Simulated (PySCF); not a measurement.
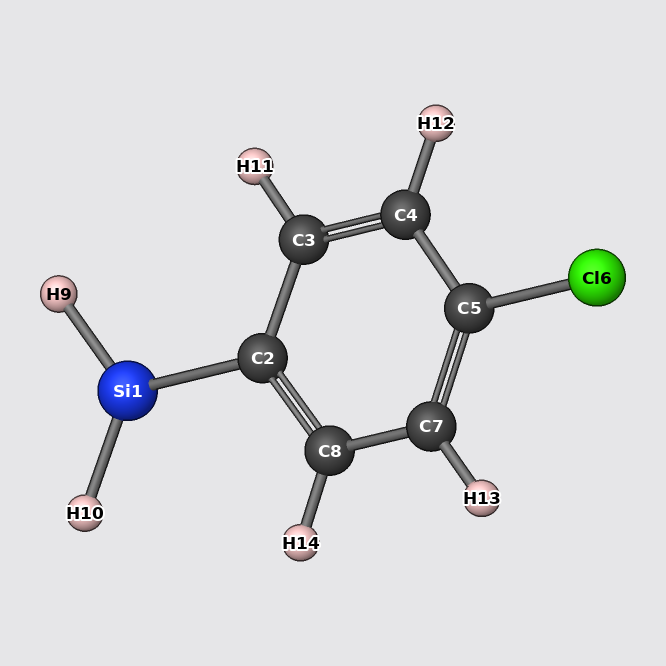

The questions are on Mulliken spin populations. Charge 0, doublet. The computed structure is the end point of a GFN2-xTB optimisation. No frequency run is at hand to confirm it as a minimum. Properties computed with UKS B3LYP, pcH-1 on C Cl H Si, non-relativistic (PySCF 2.14.0).

### Which atom carries the largest spin population?

Si1 (0.97 e).

### Which atom has the lowest spin population?

C2 (−0.11 e); a negative value comes from spin polarisation.

Give the Mulliken spin populations atom by atom.

```tsv
atom	value (e)
Si1	0.97
C2	−0.11
C3	0.12
C4	−0.07
C5	0.13
Cl6	0.01
C7	−0.07
C8	0.12
H9	−0.05
H10	−0.05
H11	−0.01
H12	0.00
H13	0.00
H14	−0.01
```

Mulliken values depend strongly on the basis set. The geometry is semi-empirical. Around Si such bond lengths and angles can be off by a tenth of an ångström or more and by several degrees, and values that hang on the shape move with them.

The PySCF run behind this (14 atoms in its input) took 44 s of wall time on one thread of AMD EPYC 9B45, with a peak memory of 0.97 GiB. The host was shared with other jobs.
